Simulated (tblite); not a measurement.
CH₈B₂SSi: geometry relaxation (part 1 of 3)

CH₈B₂SSi, computed with GFN2-xTB geometry optimisation, gas phase (tblite 0.8.0).

It belongs to a series of runs on one base structure; here: H on B replaced by SSiH3.

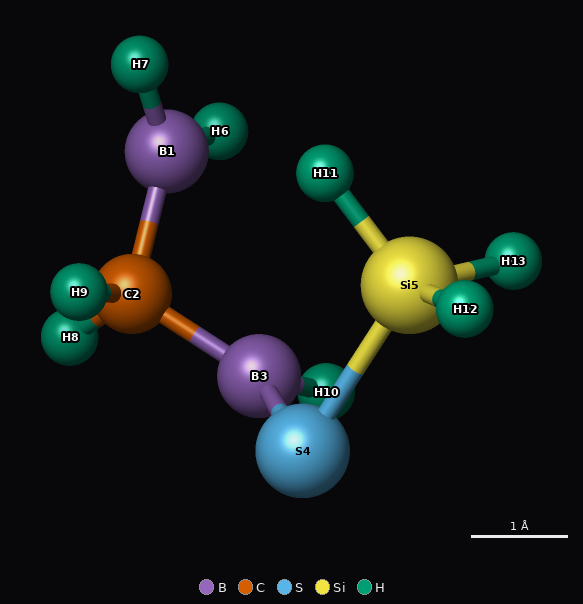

The starting structure (ball-and-stick view, seen at a tilt; atoms are numbered from 1 in the order of the input). Bond lengths as drawn: B–C 1.58 to 1.59 Å, B–H 1.18 to 1.19 Å, B–S 1.87 Å, C–H 1.10 to 1.13 Å, H–Si 1.46 to 1.47 Å and S–Si 2.15 Å.

### Summary

- outcome: converged
- total energy: −372.7128 eV
- hardware: 1 CPU thread, shared host
- wall time: 0.7 s
- peak memory: 0.18 GiB

### Input file
```
{"job": {"kind": "relax", "xc": "GFN2-xTB", "basis": "xTB"}, "charge": 0, "multiplicity": 1}
B     -1.619600     0.866400     0.738000
C     -1.443300    -0.610600     0.199200
B     -0.406500    -0.630800    -1.004100
S      1.187900    -1.600500    -0.904200
Si     2.266400     0.068100    -0.092000
H     -2.074000     1.703300     0.025100
H     -1.325200     1.148400     1.843400
H     -2.410700    -1.010200    -0.123500
H     -1.044500    -1.253800     1.032700
H     -0.671400    -0.034000    -1.993300
H      1.666500     0.475900     1.179300
H      3.666900    -0.314600     0.120400
H      2.203300     1.192900    -1.038800
```

The first line tells a small driver script what to run in tblite; the rest is the geometry in Å.

Launch command:
```bash
OMP_NUM_THREADS=1 python <driver script> task.json out
```

### The program's output
```
step      E/eV     max force
  0    -372.20934    1.435
  1    -372.25927    0.719
  2    -372.29096    0.482
  3    -372.31013    0.439
  4    -372.31893    0.240
  5    -372.32513    0.250
  6    -372.33478    0.353
  7    -372.34225    0.269
  8    -372.34725    0.217
  9    -372.35074    0.205
 10    -372.35415    0.276
 11    -372.35715    0.203
 12    -372.35889    0.108
 13    -372.35974    0.079
 14    -372.36055    0.119
 15    -372.36171    0.143
 16    -372.36302    0.118
 17    -372.36397    0.082
 18    -372.36449    0.049
 19    -372.36491    0.069
 20    -372.36556    0.101
 21    -372.36665    0.127
 22    -372.36817    0.136
 23    -372.36981    0.142
 24    -372.37129    0.130
 25    -372.37283    0.121
 26    -372.37470    0.122
 27    -372.37656    0.109
 28    -372.37788    0.075
 29    -372.37877    0.087
 30    -372.37959    0.102
 31    -372.38076    0.106
 32    -372.38232    0.134
 33    -372.38397    0.135
 34    -372.38535    0.118
 35    -372.38648    0.116
 36    -372.38765    0.100
 37    -372.38920    0.115
 38    -372.39124    0.187
 39    -372.39247    0.275
 40    -372.39739    0.238
 41    -372.40461    0.220
 42    -372.41700    0.275
 43    -372.42468    0.316
 44    -372.43172    0.322
 45    -372.44140    0.310
 46    -372.45291    0.248
 47    -372.46554    0.277
 48    -372.47592    0.307
 49    -372.48974    0.279
 50    -372.50117    0.253
 51    -372.51206    0.384
 52    -372.52136    0.289
 53    -372.53102    0.226
 54    -372.53785    0.202
 55    -372.54278    0.195
 56    -372.54607    0.162
 57    -372.54919    0.169
 58    -372.55343    0.208
 59    -372.55944    0.329
 60    -372.56624    0.275
 61    -372.57276    0.231
 62    -372.57982    0.176
 63    -372.58621    0.258
 64    -372.59265    0.287
 65    -372.59973    0.233
 66    -372.60557    0.200
 67    -372.61037    0.180
 68    -372.61411    0.170
 69    -372.61754    0.172
 70    -372.62187    0.186
 71    -372.62921    0.253
 72    -372.63590    0.174
 73    -372.63924    0.106
 74    -372.64077    0.096
 75    -372.64210    0.092
 76    -372.64355    0.093
 77    -372.64481    0.104
 78    -372.64597    0.095
 79    -372.64736    0.137
 80    -372.64905    0.110
 81    -372.65021    0.084
 82    -372.65112    0.085
 83    -372.65214    0.117
 84    -372.65435    0.192
 85    -372.65790    0.235
 86    -372.66283    0.190
 87    -372.66669    0.159
 88    -372.66945    0.118
 89    -372.67103    0.110
 90    -372.67237    0.111
 91    -372.67410    0.096
 92    -372.67629    0.092
 93    -372.67819    0.097
 94    -372.67913    0.087
 95    -372.67992    0.064
 96    -372.68053    0.067
 97    -372.68111    0.054
 98    -372.68167    0.061
 99    -372.68230    0.052
100    -372.68274    0.048
101    -372.68302    0.043
102    -372.68332    0.053
103    -372.68377    0.050
104    -372.68427    0.054
105    -372.68486    0.072
106    -372.68557    0.086
107    -372.68644    0.079
108    -372.68730    0.087
109    -372.68817    0.085
110    -372.68830    0.118
111    -372.68937    0.083
112    -372.69007    0.075
113    -372.69164    0.100
114    -372.69262    0.078
115    -372.69391    0.088
116    -372.69539    0.090
117    -372.69582    0.107
118    -372.69680    0.095
119    -372.69770    0.081
120    -372.69904    0.071
121    -372.70069    0.121
122    -372.70270    0.091
123    -372.70419    0.120
124    -372.70545    0.195
125    -372.70714    0.100
126    -372.70854    0.053
127    -372.70984    0.083
128    -372.71061    0.059
129    -372.71105    0.061
130    -372.71134    0.037
131    -372.71147    0.030
132    -372.71165    0.027
133    -372.71187    0.030
134    -372.71210    0.031
135    -372.71224    0.023
136    -372.71232    0.021
137    -372.71237    0.023
138    -372.71244    0.021
139    -372.71250    0.021
140    -372.71257    0.019
141    -372.71264    0.019
142    -372.71270    0.015
143    -372.71274    0.012
144    -372.71276    0.010
145    -372.71278    0.010
```

### Trajectory as extended XYZ (Å, eV, eV/Å), 36 of the 146 frames kept, from step=0 to step=145
```
13
Properties=species:S:1:pos:R:3:forces:R:3 step=0 energy=-372.20934
B    -1.6196    0.8664    0.7380   -0.2780   0.1440  -0.2890
C    -1.4433   -0.6106    0.1992    1.0660  -0.3770   0.8840
B    -0.4065   -0.6308   -1.0041   -0.1350  -0.1840  -0.0400
S     1.1879   -1.6005   -0.9042   -0.5770   0.7060   0.0820
Si    2.2664    0.0681   -0.0920    0.2170   0.2440   0.0020
H    -2.0740    1.7033    0.0251    0.1620  -0.3140   0.2710
H    -1.3252    1.1484    1.8434    0.0140  -0.0630  -0.2420
H    -2.4107   -1.0102   -0.1235    0.2420   0.1700  -0.0550
H    -1.0445   -1.2538    1.0327   -0.5850   0.3050  -0.7140
H    -0.6714   -0.0340   -1.9933    0.2610  -0.2790   0.1860
H     1.6665    0.4759    1.1793   -0.0270  -0.0390  -0.0530
H     3.6669   -0.3146    0.1204   -0.3410  -0.1640  -0.1350
H     2.2033    1.1929   -1.0388   -0.0200  -0.1500   0.1030
13
Properties=species:S:1:pos:R:3:forces:R:3 step=4 energy=-372.31893
B    -1.6284    0.8578    0.7303    0.0660   0.0050   0.0450
C    -1.4018   -0.6078    0.2202   -0.0590  -0.0340   0.0760
B    -0.4199   -0.6429   -0.9989   -0.0040   0.1060   0.0130
S     1.1506   -1.5424   -0.8960    0.1720  -0.0240   0.0370
Si    2.2727    0.0895   -0.0874   -0.0820   0.0760   0.0490
H    -2.0686    1.6845    0.0345   -0.0630  -0.0260  -0.0980
H    -1.3248    1.1446    1.8210    0.0370   0.0240   0.0560
H    -2.3684   -0.9845   -0.1248   -0.0050   0.1050  -0.1330
H    -1.0721   -1.2639    1.0188    0.0450  -0.1570   0.1430
H    -0.6523   -0.0585   -1.9832   -0.0400  -0.0490  -0.1220
H     1.6634    0.4742    1.1769   -0.0450   0.0570   0.0930
H     3.6434   -0.3389    0.1066   -0.0270  -0.2240  -0.0830
H     2.2018    1.1886   -1.0358    0.0060   0.1410  -0.0750
13
Properties=species:S:1:pos:R:3:forces:R:3 step=8 energy=-372.34725
B    -1.6184    0.8555    0.7363    0.0160   0.0070   0.0190
C    -1.3910   -0.6137    0.2431    0.0260  -0.0220  -0.0570
B    -0.4185   -0.6304   -0.9902    0.1380  -0.0530   0.0140
S     1.1640   -1.5168   -0.8852   -0.0010  -0.0290  -0.0260
Si    2.2654    0.1221   -0.0759    0.0560   0.0350  -0.0110
H    -2.0782    1.6631    0.0198    0.0280  -0.1060   0.0380
H    -1.3148    1.1516    1.8240    0.0350   0.0770   0.0480
H    -2.3504   -0.9492   -0.1553   -0.0750  -0.0430  -0.0010
H    -1.0794   -1.3001    1.0379   -0.0760   0.1230  -0.1620
H    -0.6549   -0.0850   -2.0023   -0.0830  -0.0610   0.0820
H     1.6524    0.4891    1.1970    0.0370   0.0780  -0.0100
H     3.6158   -0.4022    0.0784   -0.1330  -0.0260  -0.0390
H     2.2035    1.2166   -1.0453    0.0310   0.0200   0.1050
13
Properties=species:S:1:pos:R:3:forces:R:3 step=12 energy=-372.35889
B    -1.6086    0.8523    0.7455    0.0090  -0.0200   0.0030
C    -1.3899   -0.6131    0.2351   -0.0460   0.0300  -0.0200
B    -0.4004   -0.6341   -0.9850   -0.0980  -0.0430  -0.0160
S     1.1767   -1.5125   -0.8846    0.0210   0.0080  -0.0040
Si    2.2629    0.1377   -0.0717   -0.0570  -0.0560   0.0030
H    -2.0788    1.6385    0.0189   -0.0070   0.0400   0.0170
H    -1.3036    1.1679    1.8313    0.0280  -0.0090  -0.0500
H    -2.3536   -0.9413   -0.1679    0.0360   0.0120   0.0020
H    -1.0925   -1.3001    1.0242    0.0070  -0.0550   0.0280
H    -0.6711   -0.1075   -1.9959    0.0000  -0.0210  -0.0070
H     1.6565    0.5119    1.2026    0.0380   0.0600  -0.0160
H     3.5871   -0.4359    0.0603    0.0440  -0.0070   0.0120
H     2.2108    1.2369   -1.0305    0.0250   0.0600   0.0480
13
Properties=species:S:1:pos:R:3:forces:R:3 step=17 energy=-372.36397
B    -1.6040    0.8504    0.7444    0.0070   0.0020  -0.0220
C    -1.3952   -0.6160    0.2358    0.0080  -0.0410  -0.0100
B    -0.4146   -0.6524   -0.9890    0.0490   0.0350  -0.0100
S     1.1767   -1.5119   -0.8895   -0.0530   0.0170  -0.0010
Si    2.2582    0.1345   -0.0705    0.0610   0.0530   0.0130
H    -2.0811    1.6411    0.0264   -0.0060   0.0090  -0.0020
H    -1.2841    1.1723    1.8218    0.0450  -0.0200   0.0060
H    -2.3554   -0.9367   -0.1754   -0.0550  -0.0150   0.0180
H    -1.1001   -1.3118    1.0208   -0.0240   0.0150   0.0090
H    -0.6821   -0.1263   -2.0000   -0.0300  -0.0330  -0.0300
H     1.6716    0.5444    1.2016    0.0020  -0.0150   0.0050
H     3.5818   -0.4494    0.0565   -0.0150   0.0160   0.0090
H     2.2238    1.2624   -1.0007    0.0100  -0.0230   0.0140
13
Properties=species:S:1:pos:R:3:forces:R:3 step=21 energy=-372.36665
B    -1.5979    0.8481    0.7391    0.0120  -0.0090   0.0170
C    -1.4013   -0.6237    0.2313   -0.0610   0.0680  -0.0060
B    -0.4161   -0.6507   -0.9930   -0.1040  -0.0060   0.0090
S     1.1713   -1.5025   -0.8893    0.1040   0.0640   0.0340
Si    2.2656    0.1419   -0.0653   -0.0620  -0.0480   0.0100
H    -2.0835    1.6441    0.0301    0.0170  -0.0300   0.0140
H    -1.2598    1.1672    1.8146    0.0270  -0.0260  -0.0510
H    -2.3688   -0.9381   -0.1726    0.0250  -0.0040   0.0180
H    -1.1103   -1.3153    1.0221   -0.0010   0.0120  -0.0340
H    -0.6972   -0.1462   -2.0121   -0.0180  -0.0140  -0.0080
H     1.6799    0.5564    1.2043   -0.0070  -0.0240   0.0340
H     3.5799   -0.4540    0.0580    0.0580  -0.0100   0.0170
H     2.2340    1.2731   -0.9849    0.0120   0.0280  -0.0540
13
Properties=species:S:1:pos:R:3:forces:R:3 step=25 energy=-372.37283
B    -1.5804    0.8418    0.7267   -0.0190   0.0300   0.0250
C    -1.4314   -0.6310    0.2204    0.0030  -0.0200   0.0180
B    -0.4477   -0.6537   -1.0048    0.0070  -0.1110  -0.0200
S     1.1712   -1.4570   -0.8830   -0.0680  -0.0140  -0.0510
Si    2.2801    0.1575   -0.0468    0.0700   0.0940   0.0320
H    -2.0853    1.6466    0.0454   -0.0050   0.0030  -0.0200
H    -1.1799    1.1451    1.7805    0.0460   0.0440   0.0420
H    -2.4044   -0.9444   -0.1608   -0.0420   0.0180  -0.0700
H    -1.1390   -1.3192    1.0131    0.0600  -0.0020  -0.0370
H    -0.7453   -0.2078   -2.0472   -0.0290  -0.0050   0.0370
H     1.7018    0.5806    1.2222   -0.0130  -0.0390   0.0550
H     3.5889   -0.4627    0.0697   -0.0230   0.0390   0.0170
H     2.2669    1.3047   -0.9532    0.0130  -0.0370  -0.0290
13
Properties=species:S:1:pos:R:3:forces:R:3 step=29 energy=-372.37877
B    -1.5652    0.8392    0.7231    0.0220  -0.0270  -0.0080
C    -1.4626   -0.6371    0.2109    0.0230  -0.0130  -0.0230
B    -0.4822   -0.6785   -1.0196    0.0170   0.0470   0.0010
S     1.1659   -1.4086   -0.8855    0.0280   0.0140  -0.0260
Si    2.3000    0.1875   -0.0212   -0.0720  -0.0480  -0.0020
H    -2.0874    1.6468    0.0571   -0.0050   0.0140   0.0320
H    -1.0925    1.1347    1.7522   -0.0060   0.0500  -0.0290
H    -2.4425   -0.9435   -0.1639    0.0310   0.0420  -0.0010
H    -1.1537   -1.3252    0.9953   -0.0020  -0.0430   0.0210
H    -0.8001   -0.2713   -2.0712   -0.0410  -0.0400   0.0030
H     1.7193    0.5918    1.2542    0.0120  -0.0250   0.0070
H     3.5946   -0.4637    0.0854   -0.0150   0.0500   0.0250
H     2.3020    1.3284   -0.9345    0.0070  -0.0190   0.0010
13
Properties=species:S:1:pos:R:3:forces:R:3 step=33 energy=-372.38397
B    -1.5427    0.8306    0.7170    0.0310   0.0720  -0.0010
C    -1.4771   -0.6484    0.2014    0.0120   0.0810   0.1070
B    -0.5047   -0.6890   -1.0335   -0.0150   0.0030   0.0000
S     1.1641   -1.3615   -0.9037    0.0210  -0.0600  -0.0900
Si    2.2978    0.2045    0.0024    0.0190   0.0080  -0.0020
H    -2.0909    1.6493    0.0809    0.0110  -0.0660   0.0270
H    -1.0132    1.1450    1.7146   -0.0160  -0.0320  -0.0450
H    -2.4658   -0.9257   -0.1700    0.0320  -0.0200   0.0260
H    -1.1702   -1.3462    0.9820   -0.0370   0.0320  -0.0510
H    -0.8670   -0.3477   -2.0926   -0.0050  -0.0260  -0.0440
H     1.7386    0.5939    1.2881   -0.0450   0.0020   0.0250
H     3.5902   -0.4464    0.1090    0.0290  -0.0060   0.0260
H     2.3365    1.3420   -0.9132   -0.0380   0.0130   0.0220
13
Properties=species:S:1:pos:R:3:forces:R:3 step=37 energy=-372.38920
B    -1.5079    0.8326    0.7087    0.0020  -0.0140   0.0260
C    -1.4992   -0.6436    0.1989    0.0140  -0.0260  -0.1080
B    -0.5405   -0.7064   -1.0548    0.0240  -0.0180  -0.0410
S     1.1599   -1.3072   -0.9460   -0.0150   0.1020  -0.0510
Si    2.3032    0.2240    0.0335   -0.0170  -0.0530   0.0070
H    -2.0962    1.6452    0.1131   -0.0440   0.0600  -0.0480
H    -0.9057    1.1441    1.6594    0.0420   0.0070   0.0500
H    -2.4924   -0.9132   -0.1645    0.0000   0.0270   0.0190
H    -1.1989   -1.3617    0.9585    0.0670   0.0350   0.0790
H    -0.9494   -0.4540   -2.1274    0.0540  -0.0640   0.0660
H     1.7548    0.6013    1.3303   -0.0510  -0.0310  -0.0510
H     3.5966   -0.4281    0.1463   -0.0100  -0.0340   0.0090
H     2.3712    1.3674   -0.8739   -0.0650   0.0100   0.0410
13
Properties=species:S:1:pos:R:3:forces:R:3 step=41 energy=-372.40461
B    -1.4677    0.8450    0.7079   -0.0490  -0.0260  -0.0640
C    -1.4934   -0.6299    0.1900   -0.0220  -0.0410   0.0820
B    -0.5583   -0.7272   -1.0812   -0.0440  -0.0460   0.0790
S     1.1577   -1.2299   -1.0370    0.2050   0.0750   0.0250
Si    2.2977    0.2290    0.0666   -0.0340  -0.0320  -0.0310
H    -2.1135    1.6397    0.1364    0.0830   0.0430   0.0870
H    -0.7998    1.1558    1.6191   -0.0530   0.0210  -0.0490
H    -2.4964   -0.8820   -0.1535   -0.0460   0.0180  -0.0070
H    -1.2078   -1.3601    0.9486    0.1480   0.1130   0.0070
H    -1.0150   -0.5899   -2.1456   -0.0580  -0.0320  -0.1400
H     1.7330    0.5828    1.3627   -0.0480  -0.0670  -0.0580
H     3.5937   -0.4204    0.1921   -0.0560  -0.0360  -0.0140
H     2.3655    1.3875   -0.8238   -0.0240   0.0090   0.0830
13
Properties=species:S:1:pos:R:3:forces:R:3 step=46 energy=-372.45291
B    -1.3949    0.8764    0.6894    0.0830  -0.0150  -0.0150
C    -1.4677   -0.5933    0.1754    0.0390  -0.0090  -0.2170
B    -0.5886   -0.8101   -1.1398   -0.1030   0.0680  -0.0850
S     1.1760   -1.0291   -1.2572   -0.1510  -0.0780   0.0650
Si    2.2743    0.2173    0.1162   -0.0780   0.0990  -0.0020
H    -2.1181    1.6587    0.2177   -0.0070   0.1830  -0.0060
H    -0.6259    1.1891    1.5164   -0.0990   0.0530  -0.0250
H    -2.4986   -0.8173   -0.1106    0.1060  -0.1230   0.0840
H    -1.1477   -1.2953    0.9433    0.0790  -0.0550   0.0110
H    -1.1297   -0.9094   -2.1839    0.0610  -0.0780   0.1790
H     1.6367    0.4990    1.3878   -0.0550  -0.1760   0.0930
H     3.5638   -0.4310    0.2857   -0.0330  -0.0580  -0.0650
H     2.3159    1.4455   -0.6583    0.1580   0.1900  -0.0150
13
Properties=species:S:1:pos:R:3:forces:R:3 step=50 energy=-372.50117
B    -1.3565    0.8952    0.6501   -0.0890   0.2310   0.0070
C    -1.4378   -0.5781    0.1417    0.0200   0.0590   0.1950
B    -0.6151   -0.8613   -1.1834    0.0690   0.0550  -0.1300
S     1.1543   -0.9189   -1.3443   -0.0250   0.1050   0.1290
Si    2.2469    0.2550    0.1372   -0.2090  -0.0890  -0.1110
H    -2.0914    1.7249    0.2796   -0.0970  -0.0640  -0.1920
H    -0.5777    1.2289    1.4501    0.1250  -0.0270   0.1050
H    -2.4790   -0.8298   -0.0613    0.0400  -0.1160   0.0210
H    -1.0567   -1.2395    0.9270   -0.0250  -0.0240  -0.1200
H    -1.1843   -1.1242   -2.1816    0.1070  -0.0210   0.1410
H     1.5515    0.3789    1.4138    0.0890  -0.1080  -0.0940
H     3.4994   -0.4818    0.2937   -0.1050   0.1010  -0.0870
H     2.3421    1.5511   -0.5402    0.1010  -0.1020   0.1340
13
Properties=species:S:1:pos:R:3:forces:R:3 step=54 energy=-372.53785
B    -1.3473    0.9498    0.6487   -0.0180  -0.0470   0.0310
C    -1.3798   -0.5336    0.1481   -0.0480  -0.0240  -0.0760
B    -0.5845   -0.8555   -1.2016   -0.1440   0.0030   0.1420
S     1.1676   -0.8588   -1.4256   -0.1140  -0.0540  -0.0580
Si    2.1780    0.2354    0.1281    0.1170   0.0530   0.0780
H    -2.1109    1.7431    0.2521    0.0170  -0.0480  -0.1080
H    -0.5819    1.2767    1.4739   -0.0460   0.0740  -0.0340
H    -2.4146   -0.8396   -0.0267    0.0570   0.0260  -0.0060
H    -0.9743   -1.1938    0.9183    0.0950   0.0070   0.0080
H    -1.1705   -1.2390   -2.1416   -0.0010   0.0330  -0.0070
H     1.4668    0.2437    1.3954    0.0170  -0.0510  -0.0350
H     3.4324   -0.4888    0.2837    0.0220   0.0410  -0.0690
H     2.3144    1.5609   -0.4705    0.0450  -0.0130   0.1340
13
Properties=species:S:1:pos:R:3:forces:R:3 step=58 energy=-372.55343
B    -1.3550    0.9676    0.6398    0.0020   0.0010  -0.0390
C    -1.3638   -0.5195    0.1482    0.0210   0.0040   0.1250
B    -0.6019   -0.8673   -1.1957    0.0760   0.0100  -0.1930
S     1.1439   -0.8271   -1.4566    0.0630   0.0800   0.0280
Si    2.1645    0.2352    0.1258   -0.0130  -0.1130  -0.0190
H    -2.1063    1.7621    0.2193   -0.0010  -0.1000  -0.0880
H    -0.5985    1.3088    1.4684   -0.0480   0.0570  -0.0320
H    -2.3872   -0.8621    0.0038   -0.0870   0.0180   0.0590
H    -0.8992   -1.1518    0.9098   -0.0300  -0.0220   0.0620
H    -1.1669   -1.2993   -2.1278   -0.1090   0.0430   0.0420
H     1.4288    0.1628    1.3718   -0.0120  -0.0260   0.0700
H     3.4094   -0.4987    0.2515    0.1360  -0.0180  -0.0430
H     2.3279    1.5898   -0.3762    0.0020   0.0660   0.0290
13
Properties=species:S:1:pos:R:3:forces:R:3 step=62 energy=-372.57982
B    -1.3718    0.9730    0.6257    0.0780   0.0990  -0.1230
C    -1.3474   -0.5202    0.1772    0.0460   0.0180  -0.1200
B    -0.6155   -0.8340   -1.2024   -0.0110  -0.1510   0.0720
S     1.1284   -0.7894   -1.4824    0.0480   0.0630  -0.0580
Si    2.1698    0.1953    0.1313    0.1430   0.0690   0.0710
H    -2.1112    1.7135    0.1075   -0.0550   0.0620  -0.0170
H    -0.6456    1.3703    1.4559   -0.0570   0.0370  -0.0180
H    -2.3759   -0.8652    0.0595    0.0420  -0.0910   0.0810
H    -0.8441   -1.1250    0.9311   -0.0600  -0.1330   0.0870
H    -1.2006   -1.2950   -2.1087   -0.0590   0.1340   0.0150
H     1.4065    0.0639    1.3611    0.0910  -0.0580   0.0210
H     3.4662   -0.4769    0.1960   -0.1410  -0.0100  -0.0260
H     2.3367    1.5900   -0.2696   -0.0650  -0.0390   0.0150
```

Hardware used: one thread of Arm Neoverse V2. The machine was shared with other jobs.
